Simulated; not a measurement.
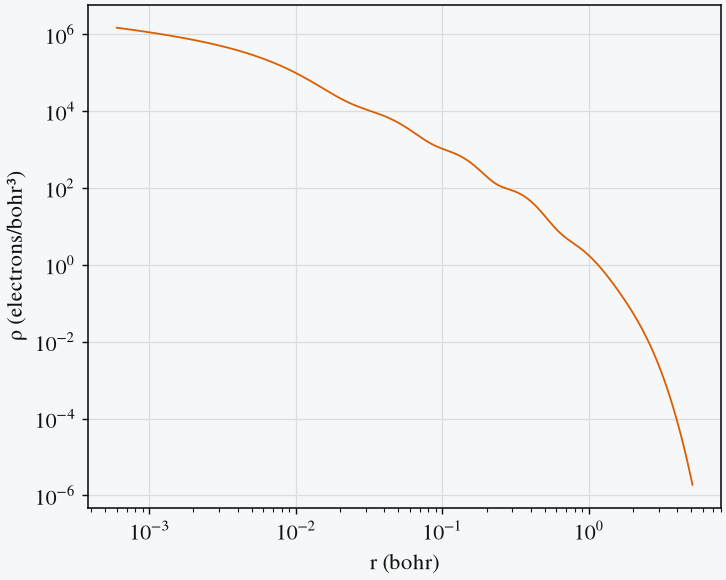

System: the polonium ion Po⁴⁺, configuration [Xe] 4f14 5d10 6s2. The calculation used the in-house radial solver at this level: Dirac Kohn-Sham, LDA (Slater exchange, Perdew-Wang correlation), spin-unpolarised, spherical densities, finite nucleus.

```
Z 84
configuration [Hg]
relativity Dirac
functional lda,pw
spin unpolarised
j_filling energy
nucleus finite rms 5.5628 fm
c 137.035999084
```

The plot shows the electron density ρ(r) on a logarithmic scale.

Question: Describe it and give its main numbers.

Answer: The density falls from 1.5×10⁶ electrons/bohr³ at the inner end (r = 0.00060 bohr) to 0.001 at r = 3.27 bohr, a common measure of the size of an atom or ion. The highest occupied orbital, 6s (⟨r⟩ = 1.88 bohr, −54.3 eV), is also the most diffuse and sets the fall-off far out: over the last part drawn ln ρ falls by 3.5 per bohr, against 2√(−2ε) = 4.0 for the pure exponential. The steps in the slope mark the shells; the radial density has its minima at 0.021, 0.085 and 0.24 bohr.

Run time: the run behind this took 0.12 s of wall time on one thread (processor not recorded).
